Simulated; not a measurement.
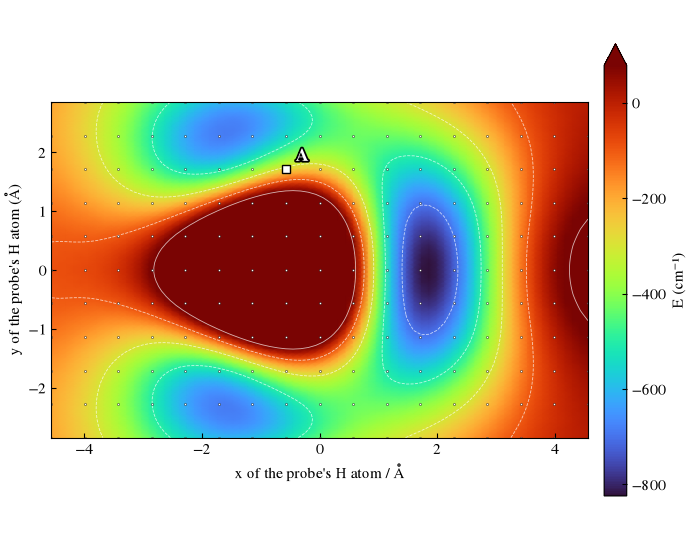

C₂HAlF₂ (SMILES C#[C][Al]([F])[F]) with the probe H2O. The probe is moved over a plane parallel to the molecule's main plane, 2.50 Å above it. Coordinates scanned: (1) x of the probe's H atom; (2) y of the probe's H atom. Nothing is relaxed (molecule and probe rigid, the probe upright with H nearest the plane). The scan uses a 17 × 11 grid; 102 points were computed and 85 follow by symmetry. Energies: cm⁻¹, counted from molecule and probe far apart, each relaxed in its own basis (no counterpoise correction). Method: RKS PBE0-D4/def2-SVPD.

Drawn: a smooth colour map with a few white contour lines, dots at the grid points, one colour for all values above the top of the scale, the point A. Between grid points the surface is interpolated.

Question: Is A at rest? If not, where is it pushed?

Answer: A, at x of the probe's H atom = −0.57 Å, y of the probe's H atom = 1.71 Å, is not a stationary point. The computed force is 0.1 eV/Å in the plane, pointing up in the picture (components −0.02 and 0.10 eV/Å).

Timing: the run behind this (9 atoms in its input) took 15 min (wall time) on one thread of Arm Neoverse V2. Command: `dft run input.yaml --threads 1 --pin off --max-ram 2560MiB --backend cpu --events-out ev --progress --plain --runs-dir out`. The host was shared, so the time is rough. The program was a development build.
